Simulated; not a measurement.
**Single-point calculation, with input and output: KSrBr₃**

KSrBr₃ (5 atoms in the cell), computed with DFT, PBE, plane waves, PAW, no spin polarisation.

The structure was built on a prototype by a generator; it need not be a known phase. The geometry comes from this level: r2SCAN (a point of a series of volumes). It belongs to a series of runs on one base structure; here: volume +8%.

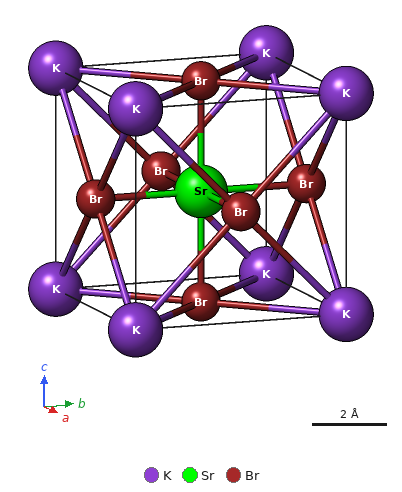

The structure as given in the input (ball-and-stick view of the cell of the calculation, seen slightly off an axis). An atom can appear more than once, as a periodic image. Near neighbours in the periodic cell (some may lie outside the picture): K has 12 Br at 4.31 Å; Sr has 6 Br at 3.05 Å; Br has 4 K at 4.31 Å and 2 Sr at 3.05 Å.

Results in brief

```tsv
quantity	value
outcome	converged
space group (tolerance 0.01 Å)	Pm-3m (221)
electrons treated	40
free energy	−13440.5260 eV
Fermi energy	2.311 eV
gap on the k-point mesh	3.66 eV
pressure	−0.66 GPa
largest force (length of the vector)	under 0.001 eV/Å
hardware	2 threads of Arm Neoverse V2, 24 GiB of memory available, shared host
wall time	0.54 s (CPU time 0.96 s)
peak memory	0.31 GiB
```

Remarks

The program warns: the cutoff is below the recommended one.

The input
```yaml
crystal:
  lattice:
    - [6.0923494342, 0.0, 0.0]
    - [0.0, 6.0923494342, 0.0]
    - [0.0, 0.0, 6.0923494342]
  atoms:
    - { symbol: K, position: [0.0, 0.0, 0.0] }
    - { symbol: Sr, position: [0.5, 0.5, 0.5] }
    - { symbol: Br, position: [0.5, 0.5, 0.0] }
    - { symbol: Br, position: [0.5, 0.0, 0.5] }
    - { symbol: Br, position: [0.0, 0.5, 0.5] }
kpoints:
  mp_grid: { grid: [2, 2, 2] }
hamiltonian:
  xc: pbe
scf:
  occupations: { method: fermi_dirac, width: 0.02 }
  n_extra_bands: 5
output:
  forces: true
  stress: true
  eigenvalues: true
basis:
  ecutwfc: 260
```

Command:
```bash
dft run input.yaml --threads 2 --pin off --max-ram 3686MiB --backend cpu --events-out ev --progress --plain --runs-dir out
```

Output
```
Warning: basis.ecutwfc = 260 eV is below the records' recommended 420 eV, and the density's cutoff is lower with it unless basis.ecutrho_ratio is high enough to keep the records' density cutoff: compare with a run at a higher cutoff
scf.n_extra_bands = 5 over 20 filled bands (N_el = 40.0): the run solves 25 bands
Engine: dft, aarch64-unknown-linux-gnu
Pseudopotentials: kind: paw
Pseudopotential: K, paw, valence charge 9, recommended cutoff 420 eV (normal), K.paw
Pseudopotential: Sr, paw, valence charge 10, recommended cutoff 420 eV (normal), Sr.paw
Pseudopotential: Br, paw, valence charge 7, recommended cutoff 420 eV (normal), Br.paw
Functional definition: PBE
  parameter kappa = 0.804
  parameter beta = 0.06672455060314922
  exchange = pbe_x(kappa = kappa, mu = beta*pi^2/3)
  correlation = pbe_c(beta = beta)
Crystal: 5 atoms, lattice volume = 226.128 Å³
Basis set: ecut = 260 eV, 2109 PW (Γ), exchange–correlation on 72×72×72 points (8 copies of the dense FFT grid, shifted against one another)
Bands: 25, of which v1, the nominal top of the filled ones, is band 20 counted from 1 (19 counted from 0)
Symmetry: 48 space group operations
Space group: Pm-3m (ITA 221), of the structure as read, at distance tolerance 6.1e-5 Å
k-points: 4 of 8
Non-local potential: K, projectors of the file, l = 0: 3, l = 1: 2, l = 2: 2
Non-local potential: Sr, projectors of the file, l = 0: 3, l = 1: 2, l = 2: 2
Non-local potential: Br, projectors of the file, l = 0: 2, l = 1: 2, l = 2: 2
PAW form: soft (Blöchl's): semilocal exchange-correlation on the pseudo side does not see the compensation charge
PAW one-centre angular grid: K, 110 points (default); XC on 64 Gauss nodes
PAW one-centre angular grid: Sr, 110 points (default); XC on 64 Gauss nodes
PAW one-centre angular grid: Br, 110 points (default); XC on 64 Gauss nodes
Initial density: superposition of atomic densities (neutral atoms: chi_scale 0, normalization atom), corrected by the library's trained network
Initial wavefunctions: pseudopotential atomic-orbital guess
Functional: x = pbe(κ = 0.804, μ = 0.2195149727645171), c = pbe(β = 0.06672455060314922)
SCF iter   1: F=—  HF=-13440.523786 eV  |F-HF|=—  |Δ(HF+E_count)|=         —  Δρ=2.58e-3  dr2=6.59e-3  ethr=1.77e-3  ⟨swp⟩=12.0  Hψ=598  notcnv=0
preconditioner: auto → Resta (q_TF=auto, 2.044 Å⁻¹)  ε∞=2.3  [insulator: Δε(μ)=3.662 eV  Ē_g=13.088 eV  σ=0.020 eV  W_gap=1.00  n_scr=26 (ndim 8)  ℏωp=14.8 eV  f_vac=0.167  D(μ)=0.00/eV (n_scr^D=0)  ε∞_Penn≈2.3]
SCF iter   2: F=—  HF=-13440.525416 eV  |F-HF|=—  |Δ(HF+E_count)|=   1.63e-3  Δρ=1.23e-3  dr2=1.38e-3  ethr=1.65e-5  ⟨swp⟩=2.8  Hψ=235  notcnv=0  defer=4
SCF iter   3: F=—  HF=-13440.526191 eV  |F-HF|=—  |Δ(HF+E_count)|=   7.74e-4  Δρ=1.67e-4  dr2=6.92e-5  ethr=3.46e-6  ⟨swp⟩=2.8  Hψ=194  notcnv=0  defer=4
SCF iter   4: F=—  HF=-13440.526046 eV  |F-HF|=—  |Δ(HF+E_count)|=   1.44e-4  Δρ=2.30e-5  dr2=2.99e-6  ethr=1.73e-7  ⟨swp⟩=3.0  Hψ=198  notcnv=0  defer=4
SCF iter   5: F=—  HF=-13440.526048 eV  |F-HF|=—  |Δ(HF+E_count)|=   1.28e-6  Δρ=8.05e-6  dr2=2.92e-7  ethr=7.46e-9  ⟨swp⟩=2.8  Hψ=165  notcnv=0  defer=4
SCF iter   6: F=-13440.526048 eV  HF=-13440.526048 eV  |F-HF|=6.69e-9  |Δ(HF+E_count)|=   1.71e-7  Δρ=2.23e-6  dr2=1.60e-8  ethr=2.50e-10  ⟨swp⟩=11.2  Hψ=514  notcnv=0
SCF 1 converged in 6 iterations: F = -13440.526048 eV  dr2 = 1.60e-8
  greatest PAW one-centre occupation: 0.988 electrons in one spin orbital (limit 2), on the K atom at site 0 (counted from 0), in its partial waves of l = 0
```

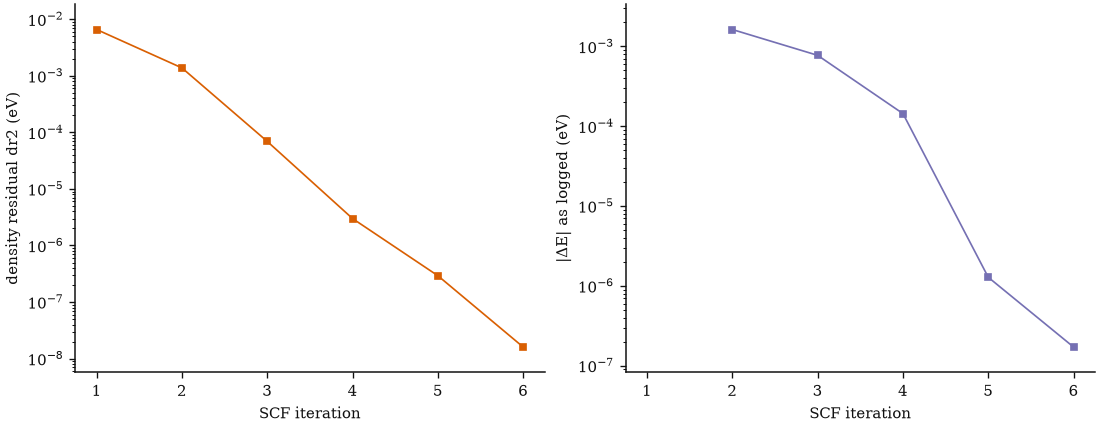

Convergence of the self-consistent field: density residual dr2 and size of the energy change against the SCF iteration. The residual falls at every step.

```
SCF converged after 6 iterations
Free energy (F): -13440.526048 eV
Harris-Foulkes:  -13440.526048 eV  (|F-HF|=6.69e-9)
Internal energy: -13440.526048 eV  (E = F + TS)
E sigma→0 (E₀):  -13440.526048 eV
Fermi energy:    2.311390 eV
--- Per-component energies (eV) ---
  E_band       = -365.660900
  E_kinetic    = 896.246661
  E_local      = -2380.744240  (includes V_loc(G=0)·N_el)
  E_nonlocal   = 425.147723
  E_hartree    = 717.776949
  E_xc         = -1101.984225
  E_vxc        = -637.562523  (∫ρ·V_xc dr)
  E_paw        = -10216.346267  (= ΣΔE_a)
  E_vpaw       = -104.303651  (= ΣTr[D̂ρ^β])
  E_aug_tail   = -0.000041  (compensation charges beyond the density's cutoff)
  E_ewald      = -1780.622607
  E_smearing   = -0.000000  (= −TS)
  E_closure    = -0.000000  (closes the sum)
  Σ components = -13440.526048   (vs F -13440.526048, Δ=0.00e0)
--- Forces (eV/Å), atoms counted from 1 ---
  atom   1  K      0.00000000     0.00000000    -0.00000000
  atom   2  Sr     0.00000000    -0.00000000    -0.00000000
  atom   3  Br    -0.00000000    -0.00000000     0.00000000
  atom   4  Br    -0.00000000     0.00000000     0.00000000
  atom   5  Br     0.00000000     0.00000000     0.00000000
  max |Σ_I F_I| component: 6.41e-24 eV/Å
--- Stress (GPa, compression-positive) ---
       -0.657165       0.000000       0.000000
        0.000000      -0.657165       0.000000
        0.000000       0.000000      -0.657165
  P = ⅓ Tr σ = -0.6572 GPa (-6.572 kbar)
--- Band table (eV) ---
  k-point 0: bands = ["-32.8235", "-29.0521", "-14.8636", "-14.8636", "-14.8636", "-12.4715", "-12.4715", "-12.4715", "-12.1320", "-11.9524", "-11.9524", "-0.7410", "-0.7410", "-0.7410", "0.0712", "0.0712", "0.0712", "0.2125", "0.2125", "0.2125", "4.1226", "5.7169", "5.7169", "5.7169", "6.6986"]
  k-point 1: bands = ["-32.8234", "-29.0520", "-14.9497", "-14.8629", "-14.8629", "-12.4817", "-12.4705", "-12.4705", "-12.0580", "-11.9531", "-11.8166", "-1.1191", "-0.5889", "-0.5889", "-0.3593", "-0.1755", "-0.1755", "-0.0145", "0.1589", "0.1589", "5.6557", "5.7490", "5.8767", "6.7252", "6.7252"]
  k-point 2: bands = ["-32.8236", "-29.0525", "-14.9506", "-14.9506", "-14.8629", "-12.4777", "-12.4777", "-12.4723", "-12.0207", "-11.8213", "-11.8213", "-1.4243", "-0.8253", "-0.7725", "-0.3874", "-0.1782", "-0.1782", "-0.1581", "-0.1581", "0.4607", "6.1845", "6.7980", "6.8277", "6.8277", "7.0120"]
  k-point 3: bands = ["-32.8236", "-29.0525", "-14.9501", "-14.9501", "-14.9501", "-12.4749", "-12.4749", "-12.4749", "-11.8244", "-11.8244", "-11.8244", "-1.7026", "-0.7730", "-0.7730", "-0.7730", "-0.7680", "-0.7680", "0.4674", "0.4674", "0.4674", "5.4706", "6.7958", "6.7958", "6.7958", "7.7598"]
```

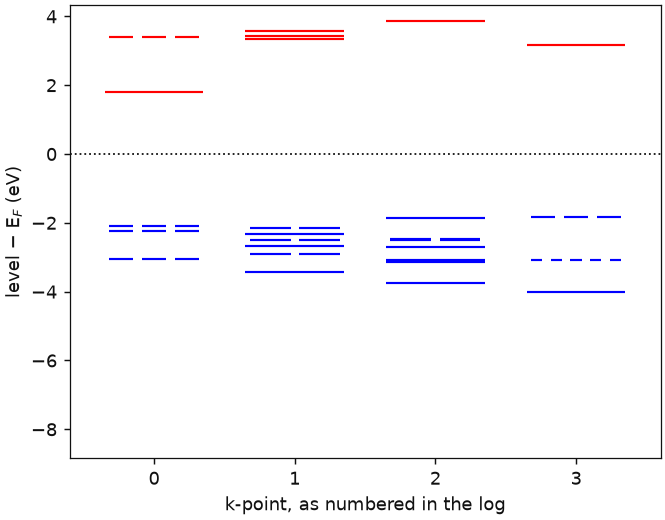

Kohn–Sham levels near the Fermi level (dotted) at the few k-points that the log prints; levels within 0.02 eV of each other stand side by side. Among these points the highest filled and lowest empty levels are 3.66 eV apart, which is the gap on the mesh.
